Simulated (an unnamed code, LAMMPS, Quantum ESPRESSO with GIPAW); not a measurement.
# Melt-quench, DFT and GIPAW on a model phosphosilicate glass, part 3 of 3

LAMMPS, the unnamed code and Quantum ESPRESSO with GIPAW; PBE.

So far. Step 3 (Field gradients): The largest coupling is 8.0 MHz, on O17 (bridging P-O-Si).

## Step 5: Magnetic response

Level of this step: DFT, PBE, plane-wave PAW (pslibrary 1.0.0 recipes), scalar-relativistic, GIPAW shieldings (Quantum ESPRESSO with GIPAW).

A weak, long-wave magnetic field induces currents, and the field that they make at each nucleus is its shielding.

Input file nmr.in:

```
&inputgipaw
  job = 'nmr'
  prefix = 'x'
  tmp_dir = './tmp/'
  restart_mode = 'from_scratch'
  verbosity = 'low'
  q_gipaw = 0.01
  spline_ps = .true.
  conv_threshold = 1.0d-12
  use_nmr_macroscopic_shape = .false.
  pawproj(1) = .true.
  pawproj(2) = .true.
  pawproj(3) = .true.
  pawproj(4) = .true.
/
```

Command:

```bash
mpirun -np 4 gipaw.x -in nmr.in > nmr.out
```

What it wrote:

```text
[banner, memory and clock lines left out]
[a note of our patched build left out]

     Parallelizing q-star over 1 images

     IMPORTANT: XC functional enforced from input :
     Exchange-correlation= PBE
                           (   1   4   3   4   0   0   0)
     Any further DFT definition will be discarded
     Please, verify this is what you really want

     Check: negative core charge=   -0.000001
[...]
alpha_pv=    101.5118 eV

     spline_ps is .false., expect some extrapolation errors

     q-space interpolation up to    84.00 Rydberg

     GIPAW job: nmr
     NMR macroscopic correction: no
[...]
Computing the magnetic susceptibility     isolve=0    ethr=  0.1000E-11
     Starting from scratch
     k-point #    1 of     4      pool #  1
[...]
End of magnetic susceptibility calculation

     f-sum rule (1st term):
          -134.8118          0.0125          0.0053
             0.0123       -134.7922          0.0126
             0.0053          0.0129       -134.8093

     f-sum rule (2nd term):
            -4.2434         -0.0057         -0.0038
            -0.0053         -4.2632         -0.0070
            -0.0036         -0.0071         -4.2522

     f-sum rule (should be  -139.0670):
          -139.0552          0.0068          0.0015
             0.0070       -139.0554          0.0055
             0.0017          0.0057       -139.0616

[... susceptibilities left out ...]
     Contributions to the NMR chemical shifts: -------------------------------

     Macroscopic shape contribution in ppm:                    0.00
             0.0000          0.0000          0.0000
             0.0000          0.0000          0.0000
             0.0000          0.0000          0.0000

     Core contribution in ppm:

     Atom  1  P   pos: (  0.839516  0.920889  0.722814)  core sigma:         908.79
     Atom  2  P   pos: (  0.377716  0.267852  0.064005)  core sigma:         908.79
     Atom  3  Si  pos: (  0.098196  0.252340  0.378555)  core sigma:         837.79
     Atom  4  Si  pos: (  0.345817  0.511057  0.633047)  core sigma:         837.79
     Atom  5  Si  pos: (  0.658850  0.482070  0.323007)  core sigma:         837.79
     Atom  6  Si  pos: (  0.165298  0.842632  0.446037)  core sigma:         837.79
     Atom  7  Na  pos: (  0.826755  0.389295  0.755192)  core sigma:         377.27
     Atom  8  Na  pos: (  0.433811  0.882903  0.952747)  core sigma:         377.27
     Atom  9  Na  pos: (  0.954620  0.765493  0.107999)  core sigma:         377.27
     Atom 10  Na  pos: (  0.589634  0.942797  0.378487)  core sigma:         377.27
     Atom 11  O   pos: (  0.887226  0.720476  0.794255)  core sigma:         271.07
     Atom 12  O   pos: (  0.217703  0.763262  0.245642)  core sigma:         271.07
     Atom 13  O   pos: (  0.200078  0.338278  0.182287)  core sigma:         271.07
     Atom 14  O   pos: (  0.477935  1.178959  1.074457)  core sigma:         271.07
     Atom 15  O   pos: (  0.546112  0.463727  0.528589)  core sigma:         271.07
[...]
Atom 25  O   pos: (  0.628958  0.951914  0.689759)  core sigma:         271.07

     Bare contribution in ppm:

     Atom  1  P   pos: (  0.839516  0.920889  0.722814)  bare sigma:         -40.53
[...]
Atom  2  P   pos: (  0.377716  0.267852  0.064005)  bare sigma:         -38.41
[...]
Atom  3  Si  pos: (  0.098196  0.252340  0.378555)  bare sigma:         -26.02
[...]
Atom  4  Si  pos: (  0.345817  0.511057  0.633047)  bare sigma:         -26.06
[...]
Atom  5  Si  pos: (  0.658850  0.482070  0.323007)  bare sigma:         -25.36
[...]
Atom  6  Si  pos: (  0.165298  0.842632  0.446037)  bare sigma:         -26.29
[...]
Atom  7  Na  pos: (  0.826755  0.389295  0.755192)  bare sigma:         128.22
[...]
Atom  1  P   pos: (  0.839516  0.920889  0.722814)  Total sigma:         265.41
[...]
P       1    anisotropy:   -154.75    eta:    0.1418
[...]
Atom  2  P   pos: (  0.377716  0.267852  0.064005)  Total sigma:         313.98
[...]
P       2    anisotropy:    195.96    eta:    0.1022
[...]
Atom  3  Si  pos: (  0.098196  0.252340  0.378555)  Total sigma:         438.51
[...]
Si      3    anisotropy:    -50.18    eta:    0.6534
[...]
Atom  4  Si  pos: (  0.345817  0.511057  0.633047)  Total sigma:         430.18
[...]
Si      4    anisotropy:     49.05    eta:    0.7701
[...]
Atom  5  Si  pos: (  0.658850  0.482070  0.323007)  Total sigma:         427.42
[...]
Si      5    anisotropy:    175.33    eta:    0.2045
[...]
Atom  6  Si  pos: (  0.165298  0.842632  0.446037)  Total sigma:         414.34
[...]
Si      6    anisotropy:    150.49    eta:    0.1485
[...]
Atom  7  Na  pos: (  0.826755  0.389295  0.755192)  Total sigma:         568.58
[...]
Na      7    anisotropy:     43.28    eta:    0.0691
[...]
Atom  8  Na  pos: (  0.433811  0.882903  0.952747)  Total sigma:         557.64
[...]
Na      8    anisotropy:     26.91    eta:    0.2986
[...]
Atom  9  Na  pos: (  0.954620  0.765493  0.107999)  Total sigma:         525.44
[...]
Na      9    anisotropy:     46.00    eta:    0.8046
[...]
Atom 10  Na  pos: (  0.589634  0.942797  0.378487)  Total sigma:         540.14
[...]
Na     10    anisotropy:    -39.97    eta:    0.5348
[...]
Atom 11  O   pos: (  0.887226  0.720476  0.794255)  Total sigma:         158.99
[...]
O      11    anisotropy:     85.21    eta:    0.3902
[...]
Atom 12  O   pos: (  0.217703  0.763262  0.245642)  Total sigma:         197.34
[...]
O      12    anisotropy:     57.99    eta:    0.0517
[...]
Atom 13  O   pos: (  0.200078  0.338278  0.182287)  Total sigma:         151.42
[...]
O      13    anisotropy:     85.71    eta:    0.1662
[...]
Atom 14  O   pos: (  0.477935  1.178959  1.074457)  Total sigma:         151.90
[...]
O      14    anisotropy:     74.16    eta:    0.0691
[...]
Atom 15  O   pos: (  0.546112  0.463727  0.528589)  Total sigma:         199.08
[...]
O      15    anisotropy:     80.52    eta:    0.1818
[...]
Atom 16  O   pos: (  0.869254  0.391621  0.374926)  Total sigma:         212.84
[...]
O      16    anisotropy:     94.63    eta:    0.0658
[...]
Atom 17  O   pos: (  0.390390  0.489133  0.864924)  Total sigma:         173.59
[...]
O      17    anisotropy:    109.61    eta:    0.1602
[...]
Atom 18  O   pos: (  0.662744  0.677969  0.221919)  Total sigma:         206.80
[...]
O      18    anisotropy:     74.21    eta:    0.2908
[...]
Atom 19  O   pos: (  0.280450  0.727968  0.618444)  Total sigma:         187.58
[...]
O      19    anisotropy:     56.97    eta:    0.5325
[...]
Atom 20  O   pos: (  0.183925  0.360979  0.564168)  Total sigma:         205.31
[...]
O      20    anisotropy:     76.46    eta:    0.0639
[...]
Atom 21  O   pos: (  0.559414  0.311814  0.184360)  Total sigma:         155.51
[...]
O      21    anisotropy:    100.64    eta:    0.0846
[...]
Atom 22  O   pos: (  0.932181  0.935397  0.504675)  Total sigma:         144.76
[...]
O      22    anisotropy:    102.23    eta:    0.0235
[...]
Atom 23  O   pos: (  0.935178  1.077902  0.839687)  Total sigma:         164.63
[...]
O      23    anisotropy:     81.06    eta:    0.2056
[...]
Atom 24  O   pos: (  0.243535  1.062891  0.478421)  Total sigma:         199.98
[...]
O      24    anisotropy:     71.94    eta:    0.2185
[...]
Atom 25  O   pos: (  0.628958  0.951914  0.689759)  Total sigma:         155.06
[...]
O      25    anisotropy:     88.75    eta:    0.3257
[...]
```

This build of gipaw.x prints that it isn't audited and that its numbers are no references by themselves.

The f-sum rule, a check on cutoff and mesh, is missed by at most 0.012 electrons on its diagonal, or 4.7e-4 an atom.

## Step 6: NMR parameters atom by atom

A spectrum shows classes of sites and no single atoms, so each atom is labelled by its neighbours.

Shifts follow from reference lines fitted to measured solids with this functional and these files. 29Si: δ = (307.6 − σ) / 1.246, zero at TMS, fitted to 11 measured sites in Al2Si2O5(OH)4, Al2SiO5, BaSiO3, Li2Si2O5, LiAlSi2O6, Mg3Si4O10(OH)2, Na2Si2O5, SiO2 and SrLi2SiO4 and others, with a scatter of 1.4 ppm (standard error over the points kept); 31P: δ = (280.8 − σ) / 1.327, zero at 85 % H3PO4, fitted to 6 measured sites in AlPO4, BPO4, CaHPO4·2H2O, GaPO4, Li3PO4 and NH4H2PO4, with a scatter of 0.93 ppm (standard error over the points kept); 17O: δ = (263.5 − σ) / 1.182, zero at liquid water, fitted to 7 measured sites in Al2O3, Li2SO4·H2O, MgO, Na2Si2O5 and SiO2, with a scatter of 5.0 ppm (standard error over the points kept). Those crystals were relaxed in atoms and cell by the unnamed code on the PAW set used for this model (soft_1). The σ that goes into the lines is σ_iso plus the shape term of a spherical sample, 7.2 ppm here. The silicon line rests on four-coordinate oxides alone. Of the shifts, some of 29Si (fitted from -108.5 to -68 ppm) and some of 31P (fitted from -29.55 to 10.8 ppm) lie beyond the fitted range, where the error can exceed the scatter.

The shieldings hold no macroscopic shape term. Neighbours count within bond cut-offs, each next neighbour once, also across a shared edge; Qn counts bridges to any network cation, and angles are those at anions between two network cations; modifiers count anions within a fixed reach (Li 2.6, Na and Ca 3.0, Sr 3.2, Ba 3.4, K 3.45 Å to O), and bonds to H stay out of an anion's mean; (×n) marks like atoms. Qn is a tetrahedron with n bridging anions; a number in brackets is a coordination number. C_Q is for 23Na and 17O.

```
atom       surroundings         further  mean bond (Å)  bridge angle (°)  σ_iso (ppm)  span (ppm)  δ_iso (ppm)  C_Q (MHz)   η_Q
  P1                 Q1       next 1 Si          1.572               125        265.4       162.1          6.2          -     -
  P2                 Q3       next 3 Si          1.554               140        314.0       202.6        -30.4          -     -
 Si3                 Q4  next 1 P, 3 Si          1.633               146        438.5        61.1       -110.8          -     -
 Si4                 Q4  next 1 P, 3 Si          1.639               140        430.2        61.6       -104.1          -     -
 Si5                 Q3  next 1 P, 2 Si          1.648               150        427.4       187.3       -101.9          -     -
 Si6                 Q3  next 1 P, 2 Si          1.643               134        414.3       157.9        -91.4          -     -
 Na7              Na[5]               -          2.596                 -        568.6        44.3            -      -5.63  0.19
 Na8              Na[6]               -          2.555                 -        557.6        29.6            -      -3.87  0.40
 Na9              Na[5]               -          2.429                 -        525.4        58.3            -      -5.36  0.84
Na10              Na[6]               -          2.518                 -        540.1        47.1            -      -4.89  0.93
 O11   non-bridging P-O       near 2 Na          1.543                 -        159.0        96.3         82.4      -5.94  0.14
 O12  non-bridging Si-O       near 2 Na          1.570                 -        197.3        59.0         49.9      -2.92  0.10
 O13    bridging P-O-Si       near 1 Na          1.635               131        151.4        90.5         88.8      -7.60  0.36
 O14   non-bridging P-O       near 2 Na          1.477                 -        151.9        75.9         88.4      -5.03  0.14
 O15   bridging Si-O-Si       near 1 Na          1.649               143        199.1        85.4         48.5      -6.10  0.39
 O16   bridging Si-O-Si       near 1 Na          1.640               164        212.8        96.7         36.8      -6.73  0.13
 O17    bridging P-O-Si       near 1 Na          1.626               145        173.6       115.5         70.0      -8.02  0.21
 O18  non-bridging Si-O       near 3 Na          1.560                 -        206.8        81.4         41.9      -3.15  0.05
 O19   bridging Si-O-Si       near 1 Na          1.641               130        187.6        67.1         58.2      -5.47  0.46
 O20   bridging Si-O-Si       near 1 Na          1.637               143        205.3        78.1         43.2      -6.33  0.39
 O21    bridging P-O-Si       near 1 Na          1.639               142        155.5       103.5         85.3      -7.72  0.17
 O22    bridging P-O-Si       near 1 Na          1.668               125        144.8       103.0         94.4      -6.48  0.59
 O23   non-bridging P-O       near 2 Na          1.542                 -        164.6        86.6         77.6      -5.65  0.19
 O24   bridging Si-O-Si       near 1 Na          1.634               146        200.0        77.2         47.7      -5.94  0.29
 O25   non-bridging P-O       near 2 Na          1.524                 -        155.1        98.4         85.7      -5.19  0.32
```

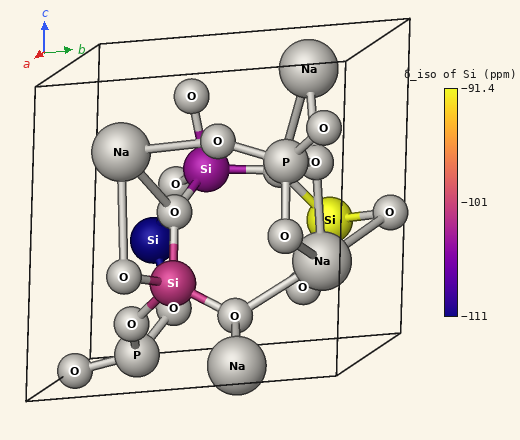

The Si atoms coloured by δ_iso.

Gathered by surroundings (P_Q = |C_Q| (1 + η²/3)^½):

```
nucleus       surroundings  atoms  scale  mean (ppm)       range (ppm)  mean P_Q (MHz)
   29Si                 Q3      2  δ_iso       -96.7   -101.9 to -91.4               -
   29Si                 Q4      2  δ_iso      -107.5  -110.8 to -104.1               -
    31P                 Q1      1  δ_iso         6.2                 -               -
    31P                 Q3      1  δ_iso       -30.4                 -               -
   23Na              Na[5]      2  σ_iso       547.0    525.4 to 568.6            5.81
   23Na              Na[6]      2  σ_iso       548.9    540.1 to 557.6            4.76
    17O    bridging P-O-Si      4  δ_iso        84.6      70.0 to 94.4            7.61
    17O   non-bridging P-O      4  δ_iso        83.5      77.6 to 88.4            5.49
    17O   bridging Si-O-Si      5  δ_iso        46.9      36.8 to 58.2            6.24
    17O  non-bridging Si-O      2  δ_iso        45.9      41.9 to 49.9            3.04
```

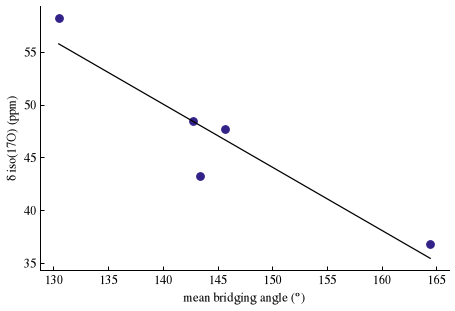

δ_iso of the bridging Si-O-Si sites against their mean bridging angle, with a straight-line fit.

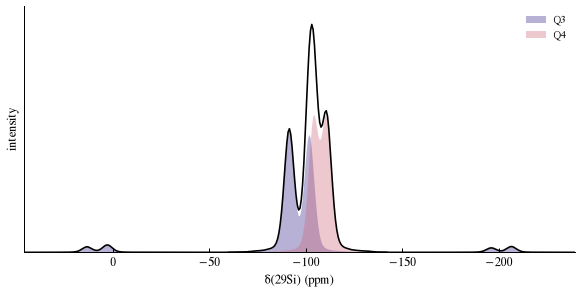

Simulated spectrum: 29Si MAS at 12.5 kHz, 14.1 T (119.4 MHz), lines broadened by 6 ppm; rigid lattice, with dipolar and J couplings left out. Well-separated maxima, weaker and overlapping ones left out (ppm: height): -91.5: 0.54, -103.1: 1.00, -110.6: 0.62. Spinning sidebands lie 105 ppm apart.

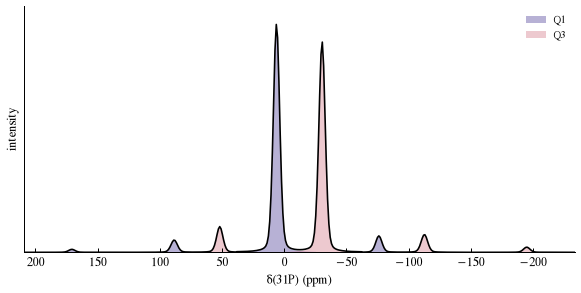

Simulated spectrum: 31P MAS at 20 kHz, 14.1 T (243.2 MHz), lines broadened by 6 ppm; rigid lattice, with dipolar and J couplings left out. Well-separated maxima, weaker and overlapping ones left out (ppm: height): 89: 0.05, 52: 0.11, 6: 1.00, -31: 0.92, -76: 0.07, -113: 0.08. Spinning sidebands lie 82 ppm apart.

## Step 7: What came out

```
non-bridging anions per network cation : 1.00
29Si in Q3                             : 2 atoms, mean δ_iso -96.7 ppm
29Si in Q4                             : 2 atoms, mean δ_iso -107.5 ppm
31P in Q1                              : 1 atom, mean δ_iso 6.2 ppm
31P in Q3                              : 1 atom, mean δ_iso -30.4 ppm
23Na, Na with 5 neighbours             : 2 atoms, mean σ_iso 547.0 ppm, mean P_Q 5.81 MHz
23Na, Na with 6 neighbours             : 2 atoms, mean σ_iso 548.9 ppm, mean P_Q 4.76 MHz
17O, bridging P-O-Si                   : 4 atoms, mean δ_iso 84.6 ppm, mean P_Q 7.61 MHz
17O, non-bridging P-O                  : 4 atoms, mean δ_iso 83.5 ppm, mean P_Q 5.49 MHz
17O, bridging Si-O-Si                  : 5 atoms, mean δ_iso 46.9 ppm, mean P_Q 6.24 MHz
17O, non-bridging Si-O                 : 2 atoms, mean δ_iso 45.9 ppm, mean P_Q 3.04 MHz
```

What this shows: The 25 atoms fall into 10 classes of surroundings; 29Si covers δ_iso -110.8 to -91.4 ppm over Q3 and Q4. The mean 29Si shift falls with the number of bridging anions, by 11 ppm per bridge from Q3 to Q4, the order on which Qn assignments rest, though with so few atoms angles weigh in as well. The mean 31P shift falls with the number of bridging anions, by 18 ppm per bridge from Q1 to Q3, the order on which Qn assignments rest, though with so few atoms angles weigh in as well. Non-bridging oxygens have smaller couplings than bridging ones (mean P_Q 4.7 against 6.8 MHz), as their bonds to the modifiers are more ionic. Over the 5 sites of class bridging Si-O-Si, δ_iso falls with the mean bridging angle, by 0.60 ppm for each degree (correlation -0.93; few points, so a rough guide). The cell grew by 4.3 % in volume. A cell this small, quenched at 20 K/ps, samples local units but gives no reliable shares of them. Strain and the lack of motion tend to raise the couplings of tetrahedral and modifier sites above measured ones. In tests on four oxide crystals this set-up gave field gradients 4 to 9 % above those of a second PAW code at oxygen, and 6 % below at Al in corundum. The k mesh (2×2×2, shifted) is coarse and was not converged for this cell.

[Banner, clock, file and message-heading lines were taken out of the pw.x and gipaw.x logs.]

[Logs are printed without paths, hosts, clocks, repeated set-up lines and the standing remarks that a program may print on its own settings, such as how far it seeks lower states.]

[Hosts, paths, dates, database ids (printed as entryN), source tags and the programs' standing remarks are cut or masked in the printed files.]

[Where a shifted k mesh is named, it is that of the shielding runs; field gradients and relaxations by the unnamed code can have run on the unshifted mesh.]

[This study's Quantum ESPRESSO runs used a patched development version (8.0dev).]
